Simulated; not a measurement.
**CH7AlOSi: atomisation energy from a Python script**

How much energy holds CH7AlOSi together? Wanted for CH7AlOSi: an atomisation energy. SMILES: O[CH]([AlH2])[SiH3].

Computed with the Python package of the program. Level of theory: r2SCAN0/def2-TZVP.

## Step 1: The structure

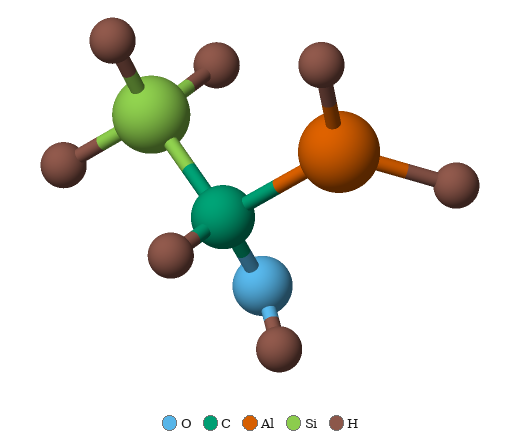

The structure that the script starts from, seen from a chosen angle (oxygen blue, carbon teal, aluminium orange, silicon green, hydrogen brown).

The script holds or builds the structure itself.

## Step 2: The script

The input, tae_ch7alosi.py:

```python
'''Energy to split CH7AlOSi into its atoms.'''

from collections import Counter
import logging
import sys

import dft

logging.basicConfig(stream=sys.stdout, format='[%(levelname)s] %(message)s')
log = logging.getLogger('calc')
log.setLevel(logging.INFO)


def total_energy(molecule, charge=0, unpaired=0):
    calc = molecule.calculation().basis(gaussian='def2-TZVP').functional('R2SCAN0')
    if charge:
        calc = calc.charge(charge)
    if unpaired:
        calc = calc.spin('collinear', total=unpaired)
    report = calc.run().report
    if report['published_state_doubts']:
        print('  doubts:', report['published_state_doubts'])
    return report['free_energy_ev']

system = (
    dft.Crystal.molecule()
    .atom('O', (-0.8492, 0.7002, 1.3175))
    .atom('C', (-0.1177, 0.5782, 0.1565))
    .atom('Al', (1.5827, -0.3081, 0.6053))
    .atom('Si', (-0.9607, -0.4821, -1.0647))
    .atom('H', (-0.5035, 1.4988, 1.7909))
    .atom('H', (0.0883, 1.5798, -0.3245))
    .atom('H', (2.6997, -0.6345, -0.5276))
    .atom('H', (1.9666, -0.6879, 2.1274))
    .atom('H', (-2.3011, 0.1726, -1.376))
    .atom('H', (-0.2196, -0.6701, -2.2501))
    .atom('H', (-1.3202, -1.8038, -0.4339))
)

# Hund ground states
unpaired = {'O': 2, 'C': 2, 'Al': 1, 'Si': 2, 'H': 1}
counts = Counter(site.symbol for site in system.cartesian_sites)
atom_energy = {s: total_energy(dft.Crystal.molecule().atom(s, (0, 0, 0)), 0, unpaired[s]) for s in counts}
whole = total_energy(system, 0, 0)
for s, e in atom_energy.items():
    log.info(f'{s:2s} x{counts[s]}  {e:14.5f} eV')
log.info(f'CH7AlOSi: {whole:.5f} eV')
split = sum(counts[s] * e for s, e in atom_energy.items()) - whole
log.info(f'atomisation energy (no zero-point term): {96.485332 * split:.1f} kJ/mol, {split / sum(counts.values()):.3f} eV an atom')
```

## Step 3: What the engine is handed

The engine receives this input (first run):

```yaml
crystal:
  periodic: [false, false, false]
  atoms:
    - { symbol: O, position_ang: [0.0, 0.0, 0.0] }
basis:
  gaussian:
    orbitals: def2-TZVP
hamiltonian:
  xc: r2scan0
magnetization:
  spin_polarized: true
  initial_magnetization: 2.0
```

## Step 4: Launch

Command:

```
$ python tae_ch7alosi.py
```

Output:

```text
[INFO] O  x1     -2042.38751 eV
[INFO] C  x1     -1029.51733 eV
[INFO] Al x1     -6594.08278 eV
[INFO] Si x1     -7873.33412 eV
[INFO] H  x7       -13.60215 eV
[INFO] CH7AlOSi: -17668.94737 eV
[INFO] atomisation energy (no zero-point term): 3320.1 kJ/mol, 3.128 eV an atom
```

Wall time 11 s (1 thread of Arm Neoverse V2, shared host); peak memory 0.38 GiB.

## Step 5: What changed from run to run

The engine's inputs for some of the other runs:

Run 3, against run 1:

```diff
@@ -4 +4 @@
-    - { symbol: O, position_ang: [0.0, 0.0, 0.0] }
+    - { symbol: Al, position_ang: [0.0, 0.0, 0.0] }
@@ -12 +12 @@
-  initial_magnetization: 2.0
+  initial_magnetization: 1.0
```

Run 5, against run 1:

```diff
@@ -4 +4 @@
-    - { symbol: O, position_ang: [0.0, 0.0, 0.0] }
+    - { symbol: H, position_ang: [0.0, 0.0, 0.0] }
@@ -12 +12 @@
-  initial_magnetization: 2.0
+  initial_magnetization: 1.0
```

Run 6, against run 1:

```diff
@@ -4 +4,11 @@
-    - { symbol: O, position_ang: [0.0, 0.0, 0.0] }
+    - { symbol: O, position_ang: [-0.8492, 0.7002, 1.3175] }
+    - { symbol: C, position_ang: [-0.1177, 0.5782, 0.1565] }
+    - { symbol: Al, position_ang: [1.5827, -0.3081, 0.6053] }
+    - { symbol: Si, position_ang: [-0.9607, -0.4821, -1.0647] }
+    - { symbol: H, position_ang: [-0.5035, 1.4988, 1.7909] }
+    - { symbol: H, position_ang: [0.0883, 1.5798, -0.3245] }
+    - { symbol: H, position_ang: [2.6997, -0.6345, -0.5276] }
+    - { symbol: H, position_ang: [1.9666, -0.6879, 2.1274] }
+    - { symbol: H, position_ang: [-2.3011, 0.1726, -1.376] }
+    - { symbol: H, position_ang: [-0.2196, -0.6701, -2.2501] }
+    - { symbol: H, position_ang: [-1.3202, -1.8038, -0.4339] }
@@ -10,3 +19,0 @@
-magnetization:
-  spin_polarized: true
-  initial_magnetization: 2.0
```

## Step 6: What each run gave

The 6 runs, in the order started:

```csv
run,system,unpaired or total moment,energy (eV),<S²>,SCF cycles,CPU time (s)
1,O,2,-2042.3875,2.01,12,0.42
2,C,2,-1029.5173,2.01,12,0.39
3,Al,1,-6594.0828,0.76,13,0.74
4,Si,2,-7873.3341,2.01,12,0.68
5,H,1,-13.6022,0.75,8,0.23
6,CH7AlOSi,not set,-17668.9474,0.00,15,8.1
```

Totals carry meaning only in balanced differences at one level of theory.

## Step 7: Summary of results

| quantity | value |
| --- | --- |
| atomisation energy, no zero point | 3320.1 kJ/mol |
| runs compared | 6 |

**Reading.** Zero-point motion and spin-orbit terms of the atoms are left out, and both would lower it. 3320.1 kJ/mol from the electronic energies, without the zero-point term. The geometry is a force-field or estimated start, not a minimum of this method, and the basis set is short of its limit. All parts are taken at fixed geometry, without zero-point energy.
